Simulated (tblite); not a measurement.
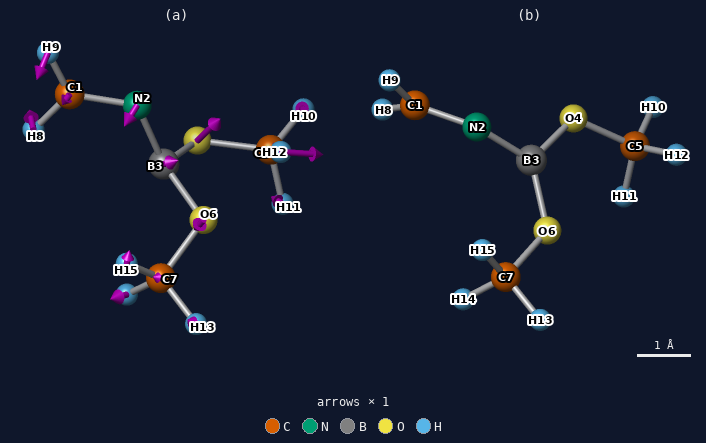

The structure of C₃H₈BNO₂ before (left) and after (right) a relaxation, at one scale. The purple arrows give the displacements, at their true length.

Style: ball-and-stick. Shown at a tilt.

Theory: tblite, GFN2-xTB geometry optimisation, gas phase. 

**What changed between the two?**

The energy falls by 1.970 eV in 77 geometry steps. The largest moves after the best rigid fit, 0.94 Å, are those of O4 and H12. Largest moves by element: O 0.94 Å, H 0.93 Å, N 0.50 Å, B 0.38 Å, C 0.28 Å. Among the contacts that change: B3–O6 1.482 → 1.368 Å, B3–O4 1.468 → 1.361 Å, N2–B3 1.505 → 1.422 Å, C1–N2 1.297 → 1.241 Å. Bond angles that change, for instance: C1–N2–B3 120.0° → 141.6°, B3–O4–C5 105.2° → 120.7°, B3–O6–C7 112.2° → 122.7°. Among other motions, groups turn about O4–C5 by about 50°, O6–C7 by about 45°.

Timing: the GFN2-xTB geometry optimisation behind this (15 atoms in its input) needed 0.66 s of wall time on one thread of Arm Neoverse N1, with a peak memory of 0.18 GiB. The host was shared with other jobs.
